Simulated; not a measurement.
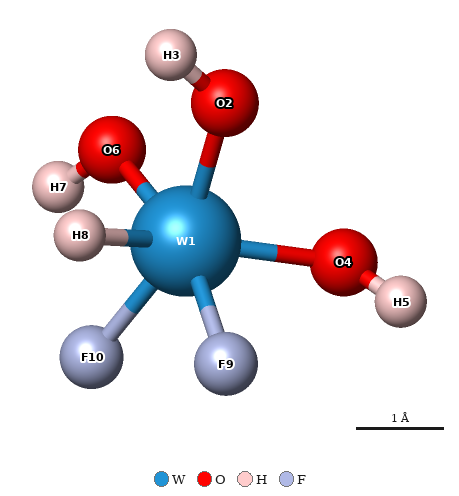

Fig. 1: The input geometry (ball-and-stick view, seen at an oblique angle; atoms are numbered from 1 in the order of the input). Sticks mark near contacts. Bond lengths as drawn: F–W 1.90 to 1.92 Å, H–O 0.97 to 0.98 Å, H–W 1.73 Å and O–W 1.89 to 1.91 Å.

WH4O3F2: molecular dynamics (part 1 of 6)

System: WH4O3F2.
Method: RKS PBE/def2-SVP.

It belongs to a series of runs on one base structure; here: dynamics from the start. Figures and captions count atoms from 1; the log counts them from 0 in places.

Output:
```
Engine: dft, aarch64-unknown-linux-gnu
Functional definition: PBE
  parameter kappa = 0.804
  parameter beta = 0.06672455060314922
  exchange = pbe_x(kappa = kappa, mu = beta*pi^2/3)
  correlation = pbe_c(beta = beta)
1264 factors; their error is unknown
mean field evaluation 1: about -13431.4854 eV, gradient 1.1e2 eV
mean field evaluation 2: about -13165.4472 eV, gradient 3.4e2 eV
mean field evaluation 4: about -13448.0846 eV, gradient 4.5e1 eV
mean field evaluation 8: about -13451.6872 eV, gradient 1.6e0 eV
mean field evaluation 16: about -13451.6301 eV, gradient 1.0e-1 eV
mean field -13451.63012304 eV, -494.3382891793 hartree, gradient 3.8e-5 eV, S^2 0.000000; 0 other end points of the search recorded, 0 dependent functions left out
the calculation of the forces begins
reference -13451.63019483 eV, -494.3382918175 hartree; 30, 30 occupied and 92, 92 virtual orbitals, 1264 factors
md step     0: t =     0.00 fs  T =   270.0 K (target 300.0 K)  F+E_penalty+E_count = -13451.63012304 eV  E_kin = 0.349002 eV  (34 SCF iters)
these checks for a lower state are left out or cut short: starts, cluster_reference, orbital_swaps, neighbouring_geometries, increment
1264 factors; their error is unknown
mean field -13451.62543440 eV, -494.3381168750 hartree, gradient 1.2e-5 eV, S^2 0.000000; 0 other end points of the search recorded, 0 dependent functions left out
the calculation of the forces begins
reference -13451.62550622 eV, -494.3381195144 hartree; 30, 30 occupied and 92, 92 virtual orbitals, 1264 factors
md step     1: t =     0.50 fs  T =   263.7 K (target 300.0 K)  F+E_penalty+E_count = -13451.62543440 eV  E_kin = 0.340816 eV  (34 SCF iters)
[... from here on the SCF iterations and repeated set-up lines of each step are left out, up to the last step ...]
md step     2: t =     1.00 fs  T =   275.0 K (target 300.0 K)  F+E_penalty+E_count = -13451.61405329 eV  E_kin = 0.355487 eV  (34 SCF iters)
md step     3: t =     1.50 fs  T =   270.3 K (target 300.0 K)  F+E_penalty+E_count = -13451.60225559 eV  E_kin = 0.349338 eV  (34 SCF iters)
md step     4: t =     2.00 fs  T =   254.2 K (target 300.0 K)  F+E_penalty+E_count = -13451.59517349 eV  E_kin = 0.328562 eV  (33 SCF iters)
md step     5: t =     2.50 fs  T =   239.2 K (target 300.0 K)  F+E_penalty+E_count = -13451.59351447 eV  E_kin = 0.309209 eV  (33 SCF iters)
md step     6: t =     3.00 fs  T =   259.1 K (target 300.0 K)  F+E_penalty+E_count = -13451.59012706 eV  E_kin = 0.334952 eV  (33 SCF iters)
md step     7: t =     3.50 fs  T =   241.2 K (target 300.0 K)  F+E_penalty+E_count = -13451.57751711 eV  E_kin = 0.311807 eV  (33 SCF iters)
md step     8: t =     4.00 fs  T =   226.1 K (target 300.0 K)  F+E_penalty+E_count = -13451.55680200 eV  E_kin = 0.292206 eV  (34 SCF iters)
md step     9: t =     4.50 fs  T =   229.4 K (target 300.0 K)  F+E_penalty+E_count = -13451.52753690 eV  E_kin = 0.296464 eV  (34 SCF iters)
md step    10: t =     5.00 fs  T =   229.2 K (target 300.0 K)  F+E_penalty+E_count = -13451.49616018 eV  E_kin = 0.296221 eV  (33 SCF iters)
md step    11: t =     5.50 fs  T =   205.0 K (target 300.0 K)  F+E_penalty+E_count = -13451.47618923 eV  E_kin = 0.264958 eV  (33 SCF iters)
md step    12: t =     6.00 fs  T =   217.2 K (target 300.0 K)  F+E_penalty+E_count = -13451.47066508 eV  E_kin = 0.280741 eV  (34 SCF iters)
md step    13: t =     6.50 fs  T =   221.8 K (target 300.0 K)  F+E_penalty+E_count = -13451.47286109 eV  E_kin = 0.286651 eV  (33 SCF iters)
md step    14: t =     7.00 fs  T =   228.7 K (target 300.0 K)  F+E_penalty+E_count = -13451.48013421 eV  E_kin = 0.295594 eV  (34 SCF iters)
md step    15: t =     7.50 fs  T =   212.2 K (target 300.0 K)  F+E_penalty+E_count = -13451.48478749 eV  E_kin = 0.274304 eV  (34 SCF iters)
md step    16: t =     8.00 fs  T =   163.7 K (target 300.0 K)  F+E_penalty+E_count = -13451.47942293 eV  E_kin = 0.211557 eV  (34 SCF iters)
md step    17: t =     8.50 fs  T =   173.8 K (target 300.0 K)  F+E_penalty+E_count = -13451.46353349 eV  E_kin = 0.224628 eV  (35 SCF iters)
md step    18: t =     9.00 fs  T =   126.2 K (target 300.0 K)  F+E_penalty+E_count = -13451.44385955 eV  E_kin = 0.163187 eV  (35 SCF iters)
md step    19: t =     9.50 fs  T =   133.1 K (target 300.0 K)  F+E_penalty+E_count = -13451.43329726 eV  E_kin = 0.172019 eV  (34 SCF iters)
md step    20: t =    10.00 fs  T =   166.9 K (target 300.0 K)  F+E_penalty+E_count = -13451.43807392 eV  E_kin = 0.215734 eV  (35 SCF iters)
md step    21: t =    10.50 fs  T =   201.9 K (target 300.0 K)  F+E_penalty+E_count = -13451.45093271 eV  E_kin = 0.260945 eV  (33 SCF iters)
md step    22: t =    11.00 fs  T =   184.1 K (target 300.0 K)  F+E_penalty+E_count = -13451.46072572 eV  E_kin = 0.237966 eV  (33 SCF iters)
md step    23: t =    11.50 fs  T =   185.1 K (target 300.0 K)  F+E_penalty+E_count = -13451.46723243 eV  E_kin = 0.239235 eV  (35 SCF iters)
md step    24: t =    12.00 fs  T =   169.2 K (target 300.0 K)  F+E_penalty+E_count = -13451.46754904 eV  E_kin = 0.218720 eV  (34 SCF iters)
md step    25: t =    12.50 fs  T =   197.9 K (target 300.0 K)  F+E_penalty+E_count = -13451.46181327 eV  E_kin = 0.255762 eV  (34 SCF iters)
md step    26: t =    13.00 fs  T =   167.6 K (target 300.0 K)  F+E_penalty+E_count = -13451.45620180 eV  E_kin = 0.216635 eV  (33 SCF iters)
md step    27: t =    13.50 fs  T =   188.6 K (target 300.0 K)  F+E_penalty+E_count = -13451.45821565 eV  E_kin = 0.243831 eV  (35 SCF iters)
md step    28: t =    14.00 fs  T =   201.6 K (target 300.0 K)  F+E_penalty+E_count = -13451.46561844 eV  E_kin = 0.260613 eV  (34 SCF iters)
md step    29: t =    14.50 fs  T =   203.8 K (target 300.0 K)  F+E_penalty+E_count = -13451.47328702 eV  E_kin = 0.263394 eV  (34 SCF iters)
md step    30: t =    15.00 fs  T =   202.2 K (target 300.0 K)  F+E_penalty+E_count = -13451.48217370 eV  E_kin = 0.261409 eV  (34 SCF iters)
md step    31: t =    15.50 fs  T =   246.8 K (target 300.0 K)  F+E_penalty+E_count = -13451.48888451 eV  E_kin = 0.319002 eV  (34 SCF iters)
md step    32: t =    16.00 fs  T =   232.6 K (target 300.0 K)  F+E_penalty+E_count = -13451.48610244 eV  E_kin = 0.300678 eV  (34 SCF iters)
md step    33: t =    16.50 fs  T =   214.7 K (target 300.0 K)  F+E_penalty+E_count = -13451.47498908 eV  E_kin = 0.277534 eV  (33 SCF iters)
md step    34: t =    17.00 fs  T =   205.4 K (target 300.0 K)  F+E_penalty+E_count = -13451.45980509 eV  E_kin = 0.265525 eV  (35 SCF iters)
md step    35: t =    17.50 fs  T =   242.0 K (target 300.0 K)  F+E_penalty+E_count = -13451.44402550 eV  E_kin = 0.312843 eV  (33 SCF iters)
md step    36: t =    18.00 fs  T =   236.3 K (target 300.0 K)  F+E_penalty+E_count = -13451.43864506 eV  E_kin = 0.305500 eV  (34 SCF iters)
md step    37: t =    18.50 fs  T =   260.9 K (target 300.0 K)  F+E_penalty+E_count = -13451.44972115 eV  E_kin = 0.337247 eV  (33 SCF iters)
md step    38: t =    19.00 fs  T =   234.0 K (target 300.0 K)  F+E_penalty+E_count = -13451.46776520 eV  E_kin = 0.302481 eV  (34 SCF iters)
md step    39: t =    19.50 fs  T =   267.4 K (target 300.0 K)  F+E_penalty+E_count = -13451.48398528 eV  E_kin = 0.345657 eV  (33 SCF iters)
md step    40: t =    20.00 fs  T =   266.1 K (target 300.0 K)  F+E_penalty+E_count = -13451.49146115 eV  E_kin = 0.343968 eV  (34 SCF iters)
md step    41: t =    20.50 fs  T =   254.9 K (target 300.0 K)  F+E_penalty+E_count = -13451.48596611 eV  E_kin = 0.329468 eV  (35 SCF iters)
md step    42: t =    21.00 fs  T =   260.6 K (target 300.0 K)  F+E_penalty+E_count = -13451.47270980 eV  E_kin = 0.336901 eV  (34 SCF iters)
md step    43: t =    21.50 fs  T =   205.5 K (target 300.0 K)  F+E_penalty+E_count = -13451.45949622 eV  E_kin = 0.265684 eV  (34 SCF iters)
md step    44: t =    22.00 fs  T =   209.3 K (target 300.0 K)  F+E_penalty+E_count = -13451.45153210 eV  E_kin = 0.270602 eV  (33 SCF iters)
md step    45: t =    22.50 fs  T =   219.9 K (target 300.0 K)  F+E_penalty+E_count = -13451.45230422 eV  E_kin = 0.284224 eV  (34 SCF iters)
md step    46: t =    23.00 fs  T =   224.0 K (target 300.0 K)  F+E_penalty+E_count = -13451.45992309 eV  E_kin = 0.289556 eV  (34 SCF iters)
md step    47: t =    23.50 fs  T =   265.8 K (target 300.0 K)  F+E_penalty+E_count = -13451.47472135 eV  E_kin = 0.343602 eV  (33 SCF iters)
md step    48: t =    24.00 fs  T =   289.8 K (target 300.0 K)  F+E_penalty+E_count = -13451.49235102 eV  E_kin = 0.374575 eV  (34 SCF iters)
md step    49: t =    24.50 fs  T =   314.4 K (target 300.0 K)  F+E_penalty+E_count = -13451.49518794 eV  E_kin = 0.406370 eV  (33 SCF iters)
md step    50: t =    25.00 fs  T =   322.1 K (target 300.0 K)  F+E_penalty+E_count = -13451.47961041 eV  E_kin = 0.416376 eV  (34 SCF iters)
md step    51: t =    25.50 fs  T =   332.0 K (target 300.0 K)  F+E_penalty+E_count = -13451.45027399 eV  E_kin = 0.429169 eV  (34 SCF iters)
md step    52: t =    26.00 fs  T =   343.9 K (target 300.0 K)  F+E_penalty+E_count = -13451.42211683 eV  E_kin = 0.444519 eV  (33 SCF iters)
md step    53: t =    26.50 fs  T =   316.2 K (target 300.0 K)  F+E_penalty+E_count = -13451.41297564 eV  E_kin = 0.408693 eV  (34 SCF iters)
md step    54: t =    27.00 fs  T =   318.4 K (target 300.0 K)  F+E_penalty+E_count = -13451.42470624 eV  E_kin = 0.411621 eV  (34 SCF iters)
md step    55: t =    27.50 fs  T =   324.6 K (target 300.0 K)  F+E_penalty+E_count = -13451.44279967 eV  E_kin = 0.419526 eV  (33 SCF iters)
md step    56: t =    28.00 fs  T =   324.5 K (target 300.0 K)  F+E_penalty+E_count = -13451.45868592 eV  E_kin = 0.419424 eV  (34 SCF iters)
md step    57: t =    28.50 fs  T =   362.3 K (target 300.0 K)  F+E_penalty+E_count = -13451.46579970 eV  E_kin = 0.468254 eV  (34 SCF iters)
md step    58: t =    29.00 fs  T =   352.6 K (target 300.0 K)  F+E_penalty+E_count = -13451.46131696 eV  E_kin = 0.455813 eV  (33 SCF iters)
md step    59: t =    29.50 fs  T =   329.0 K (target 300.0 K)  F+E_penalty+E_count = -13451.44130504 eV  E_kin = 0.425241 eV  (33 SCF iters)
md step    60: t =    30.00 fs  T =   334.4 K (target 300.0 K)  F+E_penalty+E_count = -13451.40888204 eV  E_kin = 0.432309 eV  (33 SCF iters)
md step    61: t =    30.50 fs  T =   300.5 K (target 300.0 K)  F+E_penalty+E_count = -13451.37305258 eV  E_kin = 0.388379 eV  (33 SCF iters)
md step    62: t =    31.00 fs  T =   253.6 K (target 300.0 K)  F+E_penalty+E_count = -13451.33923112 eV  E_kin = 0.327742 eV  (35 SCF iters)
md step    63: t =    31.50 fs  T =   215.4 K (target 300.0 K)  F+E_penalty+E_count = -13451.31486979 eV  E_kin = 0.278394 eV  (34 SCF iters)
md step    64: t =    32.00 fs  T =   193.1 K (target 300.0 K)  F+E_penalty+E_count = -13451.31343592 eV  E_kin = 0.249619 eV  (33 SCF iters)
md step    65: t =    32.50 fs  T =   208.4 K (target 300.0 K)  F+E_penalty+E_count = -13451.32946667 eV  E_kin = 0.269371 eV  (33 SCF iters)
md step    66: t =    33.00 fs  T =   218.6 K (target 300.0 K)  F+E_penalty+E_count = -13451.34813505 eV  E_kin = 0.282612 eV  (33 SCF iters)
md step    67: t =    33.50 fs  T =   220.9 K (target 300.0 K)  F+E_penalty+E_count = -13451.35589409 eV  E_kin = 0.285583 eV  (33 SCF iters)
md step    68: t =    34.00 fs  T =   220.4 K (target 300.0 K)  F+E_penalty+E_count = -13451.34461802 eV  E_kin = 0.284884 eV  (33 SCF iters)
md step    69: t =    34.50 fs  T =   242.4 K (target 300.0 K)  F+E_penalty+E_count = -13451.31852877 eV  E_kin = 0.313271 eV  (33 SCF iters)
md step    70: t =    35.00 fs  T =   244.3 K (target 300.0 K)  F+E_penalty+E_count = -13451.28776361 eV  E_kin = 0.315788 eV  (33 SCF iters)
md step    71: t =    35.50 fs  T =   200.4 K (target 300.0 K)  F+E_penalty+E_count = -13451.26573351 eV  E_kin = 0.259001 eV  (33 SCF iters)
md step    72: t =    36.00 fs  T =   164.5 K (target 300.0 K)  F+E_penalty+E_count = -13451.26111406 eV  E_kin = 0.212584 eV  (34 SCF iters)
md step    73: t =    36.50 fs  T =   162.5 K (target 300.0 K)  F+E_penalty+E_count = -13451.27629567 eV  E_kin = 0.210063 eV  (33 SCF iters)
md step    74: t =    37.00 fs  T =   158.8 K (target 300.0 K)  F+E_penalty+E_count = -13451.30080000 eV  E_kin = 0.205240 eV  (34 SCF iters)
md step    75: t =    37.50 fs  T =   157.3 K (target 300.0 K)  F+E_penalty+E_count = -13451.32284852 eV  E_kin = 0.203297 eV  (34 SCF iters)
md step    76: t =    38.00 fs  T =   158.1 K (target 300.0 K)  F+E_penalty+E_count = -13451.33841493 eV  E_kin = 0.204415 eV  (33 SCF iters)
md step    77: t =    38.50 fs  T =   159.8 K (target 300.0 K)  F+E_penalty+E_count = -13451.34480564 eV  E_kin = 0.206579 eV  (33 SCF iters)
md step    78: t =    39.00 fs  T =   140.4 K (target 300.0 K)  F+E_penalty+E_count = -13451.34434009 eV  E_kin = 0.181437 eV  (33 SCF iters)
md step    79: t =    39.50 fs  T =   135.5 K (target 300.0 K)  F+E_penalty+E_count = -13451.34031074 eV  E_kin = 0.175205 eV  (34 SCF iters)
md step    80: t =    40.00 fs  T =   148.5 K (target 300.0 K)  F+E_penalty+E_count = -13451.33489002 eV  E_kin = 0.191981 eV  (33 SCF iters)
md step    81: t =    40.50 fs  T =   160.3 K (target 300.0 K)  F+E_penalty+E_count = -13451.33390201 eV  E_kin = 0.207229 eV  (34 SCF iters)
md step    82: t =    41.00 fs  T =   180.1 K (target 300.0 K)  F+E_penalty+E_count = -13451.33992733 eV  E_kin = 0.232742 eV  (34 SCF iters)
md step    83: t =    41.50 fs  T =   168.6 K (target 300.0 K)  F+E_penalty+E_count = -13451.35581240 eV  E_kin = 0.217925 eV  (35 SCF iters)
md step    84: t =    42.00 fs  T =   197.1 K (target 300.0 K)  F+E_penalty+E_count = -13451.38011227 eV  E_kin = 0.254731 eV  (33 SCF iters)
md step    85: t =    42.50 fs  T =   247.4 K (target 300.0 K)  F+E_penalty+E_count = -13451.40182787 eV  E_kin = 0.319794 eV  (33 SCF iters)
md step    86: t =    43.00 fs  T =   267.6 K (target 300.0 K)  F+E_penalty+E_count = -13451.40680836 eV  E_kin = 0.345928 eV  (33 SCF iters)
md step    87: t =    43.50 fs  T =   268.6 K (target 300.0 K)  F+E_penalty+E_count = -13451.39231805 eV  E_kin = 0.347140 eV  (33 SCF iters)
md step    88: t =    44.00 fs  T =   243.6 K (target 300.0 K)  F+E_penalty+E_count = -13451.36953483 eV  E_kin = 0.314898 eV  (33 SCF iters)
md step    89: t =    44.50 fs  T =   216.7 K (target 300.0 K)  F+E_penalty+E_count = -13451.35444579 eV  E_kin = 0.280101 eV  (33 SCF iters)
md step    90: t =    45.00 fs  T =   228.8 K (target 300.0 K)  F+E_penalty+E_count = -13451.35116780 eV  E_kin = 0.295755 eV  (33 SCF iters)
md step    91: t =    45.50 fs  T =   242.8 K (target 300.0 K)  F+E_penalty+E_count = -13451.35765807 eV  E_kin = 0.313803 eV  (33 SCF iters)
md step    92: t =    46.00 fs  T =   248.7 K (target 300.0 K)  F+E_penalty+E_count = -13451.36816690 eV  E_kin = 0.321521 eV  (34 SCF iters)
md step    93: t =    46.50 fs  T =   228.3 K (target 300.0 K)  F+E_penalty+E_count = -13451.37420316 eV  E_kin = 0.295055 eV  (33 SCF iters)
md step    94: t =    47.00 fs  T =   235.3 K (target 300.0 K)  F+E_penalty+E_count = -13451.37640239 eV  E_kin = 0.304209 eV  (33 SCF iters)
md step    95: t =    47.50 fs  T =   251.5 K (target 300.0 K)  F+E_penalty+E_count = -13451.37986816 eV  E_kin = 0.325094 eV  (33 SCF iters)
md step    96: t =    48.00 fs  T =   273.1 K (target 300.0 K)  F+E_penalty+E_count = -13451.38436305 eV  E_kin = 0.353068 eV  (33 SCF iters)
md step    97: t =    48.50 fs  T =   266.9 K (target 300.0 K)  F+E_penalty+E_count = -13451.38397705 eV  E_kin = 0.345024 eV  (33 SCF iters)
md step    98: t =    49.00 fs  T =   285.1 K (target 300.0 K)  F+E_penalty+E_count = -13451.37961658 eV  E_kin = 0.368498 eV  (33 SCF iters)
md step    99: t =    49.50 fs  T =   305.8 K (target 300.0 K)  F+E_penalty+E_count = -13451.37594976 eV  E_kin = 0.395301 eV  (34 SCF iters)
md step   100: t =    50.00 fs  T =   284.9 K (target 300.0 K)  F+E_penalty+E_count = -13451.37122825 eV  E_kin = 0.368230 eV  (33 SCF iters)
md step   101: t =    50.50 fs  T =   294.4 K (target 300.0 K)  F+E_penalty+E_count = -13451.36355820 eV  E_kin = 0.380570 eV  (33 SCF iters)
md step   102: t =    51.00 fs  T =   256.3 K (target 300.0 K)  F+E_penalty+E_count = -13451.35897766 eV  E_kin = 0.331278 eV  (33 SCF iters)
md step   103: t =    51.50 fs  T =   272.2 K (target 300.0 K)  F+E_penalty+E_count = -13451.35819595 eV  E_kin = 0.351787 eV  (33 SCF iters)
md step   104: t =    52.00 fs  T =   272.0 K (target 300.0 K)  F+E_penalty+E_count = -13451.35742999 eV  E_kin = 0.351632 eV  (33 SCF iters)
md step   105: t =    52.50 fs  T =   300.0 K (target 300.0 K)  F+E_penalty+E_count = -13451.35334806 eV  E_kin = 0.387784 eV  (33 SCF iters)
md step   106: t =    53.00 fs  T =   280.1 K (target 300.0 K)  F+E_penalty+E_count = -13451.34309272 eV  E_kin = 0.362106 eV  (33 SCF iters)
md step   107: t =    53.50 fs  T =   260.3 K (target 300.0 K)  F+E_penalty+E_count = -13451.32758891 eV  E_kin = 0.336475 eV  (33 SCF iters)
md step   108: t =    54.00 fs  T =   255.4 K (target 300.0 K)  F+E_penalty+E_count = -13451.31038383 eV  E_kin = 0.330183 eV  (33 SCF iters)
md step   109: t =    54.50 fs  T =   238.2 K (target 300.0 K)  F+E_penalty+E_count = -13451.29372981 eV  E_kin = 0.307938 eV  (33 SCF iters)
md step   110: t =    55.00 fs  T =   217.9 K (target 300.0 K)  F+E_penalty+E_count = -13451.27849300 eV  E_kin = 0.281604 eV  (34 SCF iters)
md step   111: t =    55.50 fs  T =   251.6 K (target 300.0 K)  F+E_penalty+E_count = -13451.26645298 eV  E_kin = 0.325175 eV  (33 SCF iters)
md step   112: t =    56.00 fs  T =   263.0 K (target 300.0 K)  F+E_penalty+E_count = -13451.26097763 eV  E_kin = 0.339897 eV  (34 SCF iters)
md step   113: t =    56.50 fs  T =   282.1 K (target 300.0 K)  F+E_penalty+E_count = -13451.25967129 eV  E_kin = 0.364586 eV  (34 SCF iters)
md step   114: t =    57.00 fs  T =   285.9 K (target 300.0 K)  F+E_penalty+E_count = -13451.25560393 eV  E_kin = 0.369524 eV  (34 SCF iters)
md step   115: t =    57.50 fs  T =   270.9 K (target 300.0 K)  F+E_penalty+E_count = -13451.25133820 eV  E_kin = 0.350109 eV  (34 SCF iters)
md step   116: t =    58.00 fs  T =   267.1 K (target 300.0 K)  F+E_penalty+E_count = -13451.25151600 eV  E_kin = 0.345264 eV  (34 SCF iters)
md step   117: t =    58.50 fs  T =   275.4 K (target 300.0 K)  F+E_penalty+E_count = -13451.25281098 eV  E_kin = 0.355997 eV  (33 SCF iters)
md step   118: t =    59.00 fs  T =   288.8 K (target 300.0 K)  F+E_penalty+E_count = -13451.25532471 eV  E_kin = 0.373268 eV  (33 SCF iters)
md step   119: t =    59.50 fs  T =   290.7 K (target 300.0 K)  F+E_penalty+E_count = -13451.25623214 eV  E_kin = 0.375729 eV  (33 SCF iters)
md step   120: t =    60.00 fs  T =   307.3 K (target 300.0 K)  F+E_penalty+E_count = -13451.25742418 eV  E_kin = 0.397245 eV  (33 SCF iters)
md step   121: t =    60.50 fs  T =   302.7 K (target 300.0 K)  F+E_penalty+E_count = -13451.26919660 eV  E_kin = 0.391302 eV  (34 SCF iters)
md step   122: t =    61.00 fs  T =   259.5 K (target 300.0 K)  F+E_penalty+E_count = -13451.28519223 eV  E_kin = 0.335372 eV  (34 SCF iters)
md step   123: t =    61.50 fs  T =   278.0 K (target 300.0 K)  F+E_penalty+E_count = -13451.29848770 eV  E_kin = 0.359321 eV  (33 SCF iters)
md step   124: t =    62.00 fs  T =   315.7 K (target 300.0 K)  F+E_penalty+E_count = -13451.30734825 eV  E_kin = 0.408125 eV  (33 SCF iters)
md step   125: t =    62.50 fs  T =   311.5 K (target 300.0 K)  F+E_penalty+E_count = -13451.30469779 eV  E_kin = 0.402656 eV  (33 SCF iters)
md step   126: t =    63.00 fs  T =   289.0 K (target 299.6 K)  F+E_penalty+E_count = -13451.29526680 eV  E_kin = 0.373605 eV  (33 SCF iters)
md step   127: t =    63.50 fs  T =   281.4 K (target 298.8 K)  F+E_penalty+E_count = -13451.28708711 eV  E_kin = 0.363800 eV  (33 SCF iters)
md step   128: t =    64.00 fs  T =   311.6 K (target 298.1 K)  F+E_penalty+E_count = -13451.28126496 eV  E_kin = 0.402726 eV  (34 SCF iters)
md step   129: t =    64.50 fs  T =   331.8 K (target 297.3 K)  F+E_penalty+E_count = -13451.27667843 eV  E_kin = 0.428886 eV  (33 SCF iters)
md step   130: t =    65.00 fs  T =   288.0 K (target 296.5 K)  F+E_penalty+E_count = -13451.27358958 eV  E_kin = 0.372261 eV  (33 SCF iters)
md step   131: t =    65.50 fs  T =   264.7 K (target 295.7 K)  F+E_penalty+E_count = -13451.27246752 eV  E_kin = 0.342152 eV  (33 SCF iters)
md step   132: t =    66.00 fs  T =   291.4 K (target 295.0 K)  F+E_penalty+E_count = -13451.27212801 eV  E_kin = 0.376696 eV  (33 SCF iters)
md step   133: t =    66.50 fs  T =   260.0 K (target 294.2 K)  F+E_penalty+E_count = -13451.27260871 eV  E_kin = 0.336041 eV  (33 SCF iters)
md step   134: t =    67.00 fs  T =   261.4 K (target 293.4 K)  F+E_penalty+E_count = -13451.27475897 eV  E_kin = 0.337885 eV  (33 SCF iters)
md step   135: t =    67.50 fs  T =   245.0 K (target 292.7 K)  F+E_penalty+E_count = -13451.27224277 eV  E_kin = 0.316642 eV  (33 SCF iters)
md step   136: t =    68.00 fs  T =   230.6 K (target 291.9 K)  F+E_penalty+E_count = -13451.26485720 eV  E_kin = 0.298048 eV  (34 SCF iters)
md step   137: t =    68.50 fs  T =   213.3 K (target 291.1 K)  F+E_penalty+E_count = -13451.25777684 eV  E_kin = 0.275738 eV  (34 SCF iters)
md step   138: t =    69.00 fs  T =   218.3 K (target 290.3 K)  F+E_penalty+E_count = -13451.25249266 eV  E_kin = 0.282121 eV  (33 SCF iters)
md step   139: t =    69.50 fs  T =   204.1 K (target 289.6 K)  F+E_penalty+E_count = -13451.25384643 eV  E_kin = 0.263791 eV  (33 SCF iters)
```

The PBE/def2-SVP dynamics run behind this (10 atoms in its input) needed 11 min of wall time on 4 threads of Arm Neoverse V2, with a peak memory of 0.16 GiB. Launch command: `dft run input.yaml --threads 4 --pin off --max-ram 5120MiB --backend cpu --events-out ev --progress --plain --runs-dir out`. The host was shared, so the time is rough. The program was a development build.
